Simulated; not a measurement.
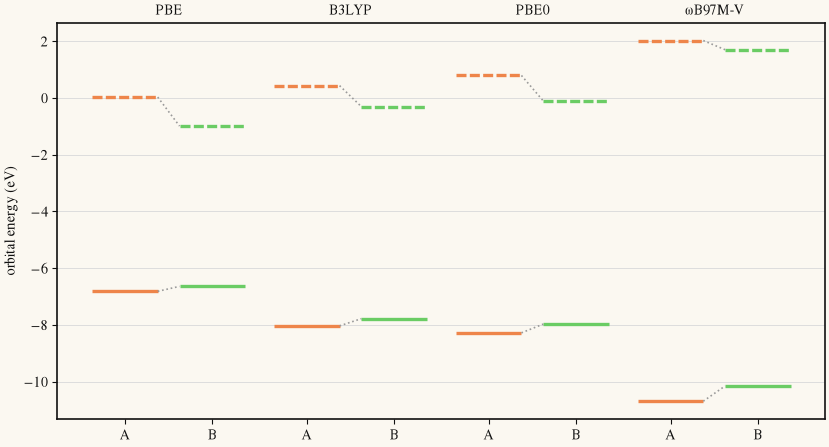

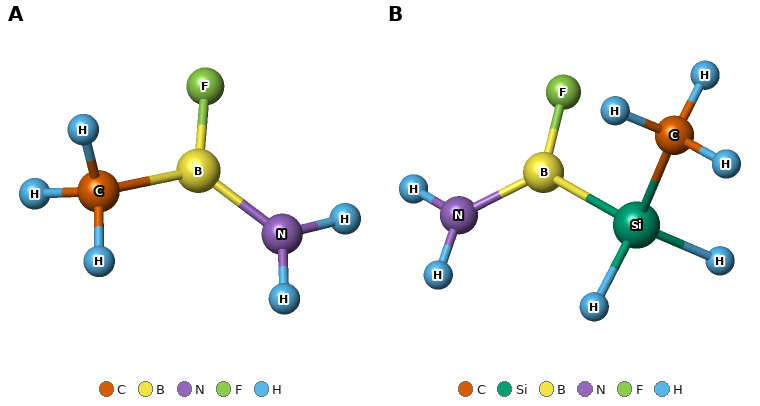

One change: A, CH₅BFN (SMILES CB(N)F), becomes B, CH₇BFNSi (SMILES C[SiH2]B(N)F). CH₃ on B is replaced by CH₅Si (bound through Si). HOMO (solid) and LUMO (dashed) computed in def2-TZVPP at PBE0-D4/def2-TZVP geometries, both minima by their frequencies, gas phase. Empty levels above zero depend strongly on the basis.

### What does the change do to HOMO and LUMO?

PBE: the HOMO rises by 0.18 eV, the LUMO falls by 1.02 eV, and the separation goes from 6.85 to 5.65 eV. B3LYP: the HOMO rises by 0.26 eV, the LUMO falls by 0.74 eV, and the separation goes from 8.47 to 7.47 eV. PBE0: the HOMO rises by 0.31 eV, the LUMO falls by 0.90 eV, and the separation goes from 9.07 to 7.87 eV. ωB97M-V: the HOMO rises by 0.54 eV, the LUMO falls by 0.32 eV, and the separation goes from 12.71 to 11.85 eV.

### Do the functionals agree on the effect?

They agree on the direction for both levels; the HOMO shift lies between 0.18 and 0.54 eV and the LUMO shift between −1.02 and −0.32 eV, while the separations themselves differ by up to 6.2 eV between functionals.

Caveats: one conformer of each flexible molecule.
